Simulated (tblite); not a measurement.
Run report: C₂H₁₀AsSi₂, geometry relaxation

System: C₂H₁₀AsSi₂, multiplicity 2.
Method: GFN2-xTB geometry optimisation, gas phase (tblite 0.8.0).

It belongs to a series of runs on one base structure; here: H removed from Si.

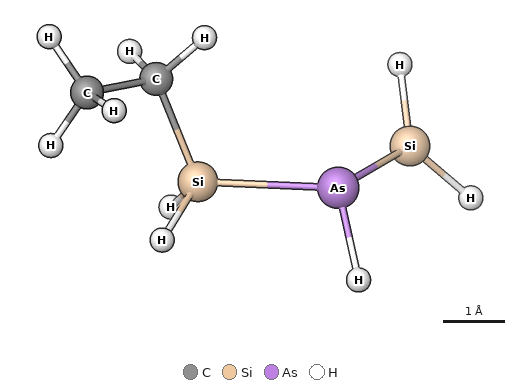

The input geometry (ball-and-stick view, seen at a tilt). Bond lengths as drawn: As–H 1.58 Å, As–Si 2.23 to 2.32 Å, C–C 1.50 Å, C–H 1.10 to 1.12 Å, C–Si 1.87 Å and H–Si 1.44 to 1.48 Å.

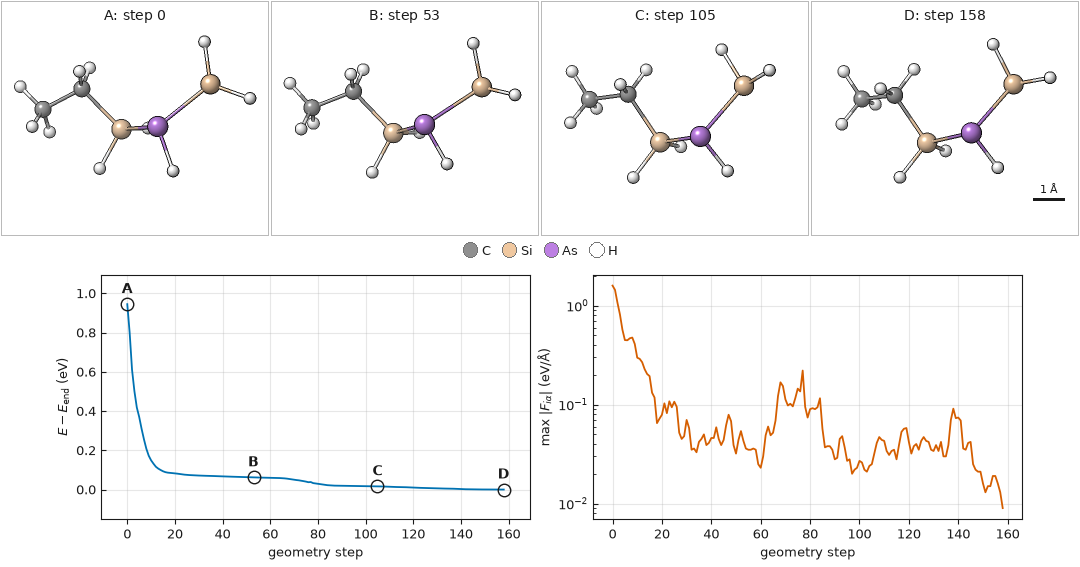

Frames of the relaxation (ball-and-stick view, seen at a tilt) above the curves, on which the letters mark them (steps are counted from 0).

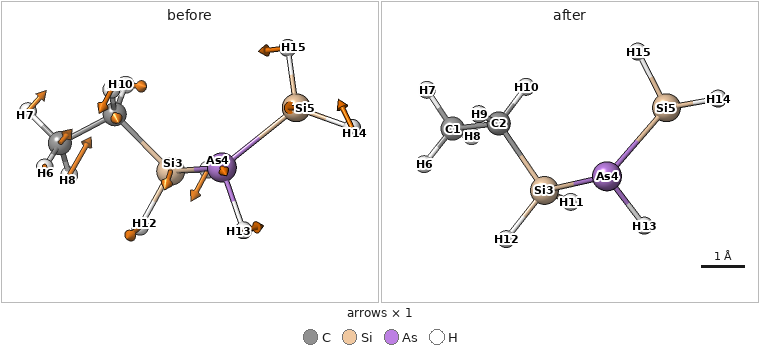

Before (left) and after (right) the relaxation, at one scale (ball-and-stick view, seen at a tilt). The orange arrows give the displacements, at true length. Over 158 geometry steps the energy falls by 0.945 eV. Largest force component: 1.6 eV/Å at the start, 0.009 eV/Å at the end. H8 moves most after the best rigid fit: 1.15 Å. Largest moves by element: H 1.15 Å, Si 0.74 Å, C 0.53 Å, As 0.34 Å. Distances before and after: As4–Si5 2.230 → 2.323 Å, As4–H13 1.576 → 1.506 Å, Si5–H14 1.435 → 1.477 Å, C2–Si3 1.871 → 1.905 Å. Among the angles that change: Si3–As4–Si5 115.6° → 99.6°, Si5–As4–H13 109.4° → 93.9°, H14–Si5–H15 119.2° → 104.3°. (Atoms are counted from 1 in the order of the input.)

The input that produced these results follows, with the program's output.

Input file
```
{"job": {"kind": "relax", "xc": "GFN2-xTB", "basis": "xTB"}, "charge": 0, "multiplicity": 2}
C     -2.597100    -0.206300     0.118600
C     -1.321500     0.569500    -0.039300
Si    -0.070500    -0.593100    -0.803000
As     1.934400    -0.604600     0.355200
Si     3.389500     0.983200    -0.224300
H     -2.447000    -0.921900     0.956200
H     -3.449600     0.480400     0.306300
H     -2.754000    -0.818600    -0.793300
H     -0.951400     1.005400     0.922200
H     -1.531700     1.383600    -0.753700
H      0.115000    -0.300400    -2.229200
H     -0.646500    -1.955800    -0.706100
H      2.571300    -2.021400     0.089600
H      4.729100     0.637800    -0.606500
H      3.025500     2.370300    -0.120300
```

The first line tells a small driver script what to run in tblite; the rest is the geometry in Å.

Run as:
```bash
OMP_NUM_THREADS=1 python <driver script> task.json out
```

Log
```
step      E/eV     max force
  0    -411.48720    1.967
  1    -411.63260    1.608
  2    -411.82170    1.081
  3    -411.93120    0.877
  4    -412.01363    0.721
  5    -412.06211    0.627
  6    -412.12210    0.620
  7    -412.17615    0.643
  8    -412.22404    0.538
  9    -412.25971    0.488
 10    -412.28321    0.399
 11    -412.30045    0.374
 12    -412.31593    0.276
 13    -412.32541    0.282
 14    -412.33256    0.243
 15    -412.33899    0.216
 16    -412.34352    0.176
 17    -412.34605    0.125
 18    -412.34747    0.090
 19    -412.34849    0.080
 20    -412.34965    0.105
 21    -412.35117    0.142
 22    -412.35301    0.132
 23    -412.35478    0.119
 24    -412.35625    0.104
 25    -412.35739    0.107
 26    -412.35830    0.098
 27    -412.35905    0.060
 28    -412.35965    0.053
 29    -412.36018    0.063
 30    -412.36079    0.073
 31    -412.36142    0.066
 32    -412.36186    0.040
 33    -412.36212    0.041
 34    -412.36234    0.037
 35    -412.36268    0.048
 36    -412.36318    0.055
 37    -412.36376    0.052
 38    -412.36422    0.041
 39    -412.36456    0.042
 40    -412.36489    0.050
 41    -412.36528    0.054
 42    -412.36576    0.059
 43    -412.36626    0.049
 44    -412.36672    0.049
 45    -412.36713    0.044
 46    -412.36759    0.067
 47    -412.36815    0.087
 48    -412.36873    0.077
 49    -412.36913    0.044
 50    -412.36936    0.038
 51    -412.36956    0.046
 52    -412.36983    0.056
 53    -412.37020    0.058
 54    -412.37062    0.050
 55    -412.37095    0.040
 56    -412.37120    0.039
 57    -412.37144    0.045
 58    -412.37165    0.042
 59    -412.37180    0.031
 60    -412.37193    0.030
 61    -412.37211    0.042
 62    -412.37244    0.075
 63    -412.37296    0.094
 64    -412.37363    0.076
 65    -412.37435    0.072
 66    -412.37520    0.084
 67    -412.37652    0.139
 68    -412.37846    0.200
 69    -412.38045    0.186
 70    -412.38199    0.115
 71    -412.38378    0.106
 72    -412.38515    0.120
 73    -412.38713    0.119
 74    -412.38941    0.131
 75    -412.39175    0.153
 76    -412.39478    0.143
 77    -412.39390    0.266
 78    -412.39934    0.114
 79    -412.40095    0.090
 80    -412.40306    0.109
 81    -412.40461    0.101
 82    -412.40650    0.099
 83    -412.40835    0.102
 84    -412.40990    0.117
 85    -412.41085    0.062
 86    -412.41175    0.050
 87    -412.41223    0.040
 88    -412.41248    0.046
 89    -412.41266    0.042
 90    -412.41293    0.039
 91    -412.41316    0.033
 92    -412.41346    0.049
 93    -412.41372    0.050
 94    -412.41401    0.041
 95    -412.41427    0.029
 96    -412.41448    0.030
 97    -412.41463    0.026
 98    -412.41476    0.024
 99    -412.41490    0.025
100    -412.41507    0.029
101    -412.41525    0.028
102    -412.41539    0.024
103    -412.41551    0.024
104    -412.41562    0.026
105    -412.41578    0.029
106    -412.41605    0.039
107    -412.41646    0.052
108    -412.41701    0.059
109    -412.41765    0.054
110    -412.41826    0.047
111    -412.41874    0.041
112    -412.41907    0.037
113    -412.41928    0.036
114    -412.41942    0.036
115    -412.41960    0.032
116    -412.41991    0.042
117    -412.42039    0.060
118    -412.42101    0.062
119    -412.42179    0.067
120    -412.42243    0.048
121    -412.42287    0.041
122    -412.42322    0.039
123    -412.42358    0.044
124    -412.42397    0.040
125    -412.42430    0.046
126    -412.42471    0.057
127    -412.42514    0.056
128    -412.42573    0.046
129    -412.42607    0.047
130    -412.42642    0.042
131    -412.42666    0.045
132    -412.42689    0.039
133    -412.42708    0.045
134    -412.42726    0.034
135    -412.42745    0.035
136    -412.42768    0.041
137    -412.42802    0.071
138    -412.42860    0.091
139    -412.42929    0.074
140    -412.42990    0.082
141    -412.43022    0.074
142    -412.43059    0.041
143    -412.43084    0.035
144    -412.43103    0.041
145    -412.43120    0.043
146    -412.43144    0.029
147    -412.43159    0.028
148    -412.43172    0.027
149    -412.43181    0.024
150    -412.43188    0.017
151    -412.43192    0.018
152    -412.43196    0.020
153    -412.43200    0.018
154    -412.43205    0.020
155    -412.43211    0.019
156    -412.43218    0.019
157    -412.43222    0.015
158    -412.43225    0.010
```

Trajectory as extended XYZ (Å, eV, eV/Å), 7 of the 159 frames kept, from step=0 to step=158
```
15
Properties=species:S:1:pos:R:3:forces:R:3 step=0 energy=-411.48720
C    -2.5971   -0.2063    0.1186   -0.4640  -0.5720   0.5000
C    -1.3215    0.5695   -0.0393    0.2880   1.0000  -0.0490
Si   -0.0705   -0.5931   -0.8030    1.0350  -0.8790  -0.6250
As    1.9344   -0.6046    0.3552   -0.6100  -0.9780   1.5940
Si    3.3895    0.9832   -0.2243    0.2650  -0.1610  -0.5480
H    -2.4470   -0.9219    0.9562   -0.5340   0.4640  -0.4050
H    -3.4496    0.4804    0.3063    0.3740  -0.7320  -0.0440
H    -2.7540   -0.8186   -0.7933   -0.3460   0.5510   0.5500
H    -0.9514    1.0054    0.9222   -0.4410  -0.1900  -0.6520
H    -1.5317    1.3836   -0.7537    0.2850  -0.0010   0.4350
H     0.1150   -0.3004   -2.2292   -0.1880   0.0410  -0.2090
H    -0.6465   -1.9558   -0.7061    0.1760   0.1350  -0.0470
H     2.5713   -2.0214    0.0896   -0.2060   0.9680  -0.4440
H     4.7291    0.6378   -0.6065    0.3970   0.0940  -0.1150
H     3.0255    2.3703   -0.1203   -0.0330   0.2610   0.0590
15
Properties=species:S:1:pos:R:3:forces:R:3 step=26 energy=-412.35830
C    -2.6351   -0.1912    0.1431    0.0250   0.0100  -0.0140
C    -1.3043    0.5152   -0.0795    0.0260  -0.0200  -0.0130
Si    0.0434   -0.6579   -0.7642   -0.0420   0.0050   0.0090
As    1.9249   -0.5590    0.5935    0.0190  -0.0950  -0.0110
Si    3.2518    0.9295   -0.5907    0.0090   0.0240  -0.0080
H    -2.5493   -0.9319    0.9350    0.0310  -0.0210   0.0110
H    -3.4202    0.5096    0.4228    0.0160   0.0410   0.0130
H    -2.9465   -0.7056   -0.7628   -0.0240   0.0210  -0.0300
H    -0.9684    0.9588    0.8632   -0.0320   0.0030   0.0070
H    -1.4479    1.3422   -0.7759   -0.0300   0.0010   0.0130
H     0.2573   -0.3313   -2.1882   -0.0060  -0.0030  -0.0190
H    -0.4964   -2.0260   -0.7483   -0.0180  -0.0500   0.0040
H     2.5268   -1.7516   -0.1076    0.0020   0.0490   0.0380
H     4.6840    0.6141   -0.4203   -0.0080   0.0440   0.0180
H     3.0754    2.2930   -0.0479    0.0310  -0.0120  -0.0180
15
Properties=species:S:1:pos:R:3:forces:R:3 step=53 energy=-412.37020
C    -2.6322   -0.1609    0.1383    0.0350   0.0320  -0.0100
C    -1.2781    0.4957   -0.0922    0.0320  -0.0060   0.0000
Si    0.0314   -0.7196   -0.7803   -0.0270   0.0430   0.0280
As    1.9240   -0.5752    0.5622    0.0110  -0.0310   0.0210
Si    3.2531    0.9453   -0.5831    0.0150   0.0350  -0.0080
H    -2.5443   -0.9926    0.8353    0.0020   0.0220  -0.0140
H    -3.3446    0.5534    0.5493   -0.0250  -0.0110  -0.0090
H    -3.0304   -0.5434   -0.7990   -0.0100  -0.0020   0.0100
H    -0.9250    0.9214    0.8533    0.0020  -0.0180   0.0050
H    -1.4029    1.3359   -0.7776    0.0020  -0.0190   0.0110
H     0.2042   -0.4466   -2.2203    0.0080  -0.0040  -0.0190
H    -0.5238   -2.0803   -0.6934    0.0000  -0.0270   0.0020
H     2.5733   -1.7479   -0.1189   -0.0020  -0.0110  -0.0080
H     4.6879    0.7079   -0.3159   -0.0430   0.0110   0.0050
H     3.0030    2.3147   -0.0854    0.0000  -0.0150  -0.0140
15
Properties=species:S:1:pos:R:3:forces:R:3 step=79 energy=-412.40095
C    -2.5298    0.0371    0.0407   -0.0740  -0.0340  -0.0210
C    -1.0640    0.4335    0.0357   -0.0030  -0.0340   0.0070
Si    0.0425   -0.9483   -0.6758    0.0500  -0.0160  -0.0450
As    2.0579   -0.8618    0.4667   -0.0190  -0.0090   0.0270
Si    3.0244    0.9688   -0.5821   -0.0560   0.0570  -0.0420
H    -2.6730   -0.8665    0.6306   -0.0410   0.0220  -0.0120
H    -3.1655    0.8192    0.4571    0.0520   0.0020  -0.0120
H    -2.8611   -0.1662   -0.9771   -0.0230   0.0050   0.0570
H    -0.7377    0.6589    1.0554   -0.0530   0.0200   0.0520
H    -0.9491    1.3543   -0.5365    0.0620   0.0110  -0.0240
H     0.1221   -0.7694   -2.1382   -0.0330  -0.0190  -0.0180
H    -0.6334   -2.2442   -0.4549    0.0550   0.0630   0.0030
H     2.7094   -1.8513   -0.4611    0.0120  -0.0440  -0.0030
H     4.3708    1.2157   -0.0354    0.0450   0.0370   0.0100
H     2.2821    2.2282   -0.3526    0.0260  -0.0620   0.0210
15
Properties=species:S:1:pos:R:3:forces:R:3 step=105 energy=-412.41578
C    -2.4828    0.1386   -0.0174   -0.0090  -0.0080   0.0030
C    -0.9851    0.3684    0.1032   -0.0100  -0.0180  -0.0070
Si    0.0574   -1.0481   -0.6356    0.0070   0.0060   0.0190
As    2.1282   -0.9434    0.3966    0.0240  -0.0130   0.0000
Si    2.9337    0.9979   -0.5931    0.0090   0.0120  -0.0080
H    -2.7723   -0.7667    0.5126    0.0010   0.0000  -0.0150
H    -3.0486    0.9701    0.4031    0.0160   0.0030  -0.0210
H    -2.7665    0.0245   -1.0618   -0.0020   0.0090   0.0200
H    -0.7245    0.5043    1.1582   -0.0090  -0.0200  -0.0070
H    -0.7234    1.3010   -0.4007   -0.0100   0.0250   0.0120
H     0.0173   -0.9150   -2.1046    0.0010  -0.0130   0.0010
H    -0.5883   -2.3337   -0.3170   -0.0180   0.0050   0.0020
H     2.7664   -1.8793   -0.6015   -0.0020   0.0170   0.0060
H     4.1815    1.4584    0.0504   -0.0010  -0.0110  -0.0110
H     2.0026    2.1310   -0.4200    0.0030   0.0070   0.0060
15
Properties=species:S:1:pos:R:3:forces:R:3 step=132 energy=-412.42689
C    -2.5171    0.1539   -0.1091    0.0180   0.0030   0.0040
C    -1.0362    0.3109    0.1964    0.0340  -0.0040  -0.0090
Si    0.0489   -1.0686   -0.5494   -0.0210  -0.0200   0.0070
As    2.1632   -0.8621    0.3826    0.0040  -0.0160   0.0040
Si    2.9206    1.0676   -0.6673    0.0070   0.0050   0.0040
H    -2.9094   -0.7490    0.3530    0.0090  -0.0190  -0.0150
H    -3.0873    1.0025    0.2672   -0.0110  -0.0020   0.0060
H    -2.6799    0.0836   -1.1825    0.0000   0.0090   0.0090
H    -0.8906    0.3392    1.2811   -0.0150  -0.0020  -0.0220
H    -0.6943    1.2766   -0.1845    0.0070   0.0090   0.0020
H    -0.0521   -0.9901   -2.0198    0.0070   0.0230   0.0050
H    -0.5300   -2.3734   -0.1780   -0.0040   0.0140   0.0120
H     2.7790   -1.7963   -0.6288   -0.0020   0.0150   0.0110
H     4.3189    1.3660   -0.2878   -0.0320  -0.0120  -0.0180
H     2.1619    2.2471   -0.2007    0.0000  -0.0030   0.0000
15
Properties=species:S:1:pos:R:3:forces:R:3 step=158 energy=-412.43225
C    -2.4941    0.1822   -0.1701   -0.0010  -0.0010   0.0080
C    -1.0361    0.2880    0.2455   -0.0010   0.0060  -0.0010
Si    0.0507   -1.0980   -0.4809   -0.0030  -0.0090  -0.0010
As    2.1815   -0.8497    0.4037    0.0020  -0.0040   0.0040
Si    2.8358    1.0885   -0.6970   -0.0040   0.0040  -0.0010
H    -2.9130   -0.7696    0.1490   -0.0030  -0.0010   0.0020
H    -3.0909    0.9807    0.2697    0.0030   0.0030   0.0010
H    -2.5867    0.2455   -1.2517   -0.0020   0.0000  -0.0090
H    -0.9700    0.2621    1.3369    0.0010  -0.0010  -0.0010
H    -0.6438    1.2602   -0.0646    0.0000   0.0000   0.0060
H    -0.0581   -1.0388   -1.9509   -0.0010   0.0040  -0.0060
H    -0.5267   -2.3929   -0.0745    0.0020   0.0020  -0.0030
H     2.7883   -1.7626   -0.6294    0.0050  -0.0040   0.0070
H     4.2794    1.3463   -0.5214    0.0010   0.0000  -0.0030
H     2.1792    2.2662   -0.0919    0.0000   0.0020  -0.0020
```

Results in brief

| quantity | value |
| --- | --- |
| outcome | converged |
| total energy | −412.4323 eV |
| hardware | 1 CPU thread, shared host |
| wall time | 0.88 s |
| peak memory | 0.18 GiB |

Hardware: one thread of Arm Neoverse V2. The machine was shared with other jobs.
